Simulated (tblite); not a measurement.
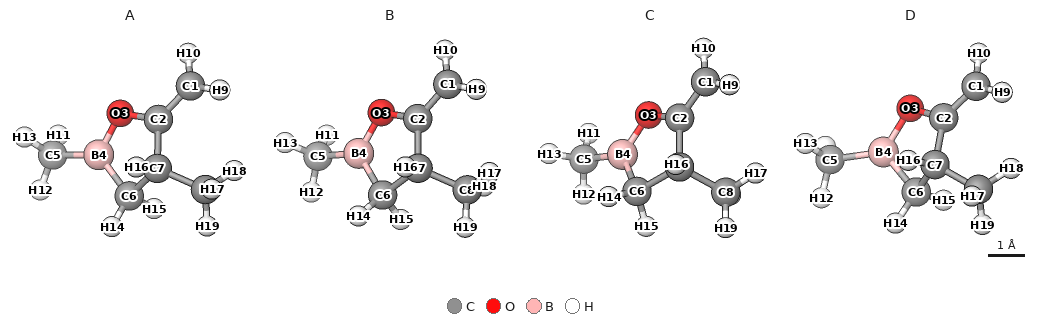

4 geometries from one relaxation of C$_{6}$H$_{11}$BO, in shuffled order. A ball-and-stick model, seen from a free direction.

Level of theory: GFN2-xTB geometry optimisation, gas phase in tblite 0.8.0. 

### Put them in the order of the run, from the start to the converged end.

D, A, B, C. They are steps 0, 41, 66, 138, at +24.4 kcal/mol, +3.67 kcal/mol, +0.60 kcal/mol relative to the last. Over 138 geometry steps the energy falls by 24.4 kcal/mol. H17 moves most after the best rigid fit: 1.88 Å. By element the largest moves are H 1.88 Å, C 0.94 Å, O 0.27 Å, B 0.27 Å. Some distances before and after: O3–B4 1.470 → 1.350 Å, C2–O3 1.430 → 1.370 Å, C2–C7 1.471 → 1.517 Å, C8–H17 1.131 → 1.087 Å. Among the angles between lasting bonds that change: O3–B4–C5 130.3° → 121.7°, B4–C6–H15 106.4° → 114.7°, H14–C6–H15 113.0° → 106.4°. Among other motions, torsion angles change about C7–C8 by about 60°, C6–C7 by about 55°, B4–C6 by about 50°.

Run time: the GFN2-xTB geometry optimisation behind this (19 atoms in its input) took 1.5 s of wall time on one thread of Arm Neoverse N1, with a peak memory of 0.18 GiB. The host was shared with other jobs.
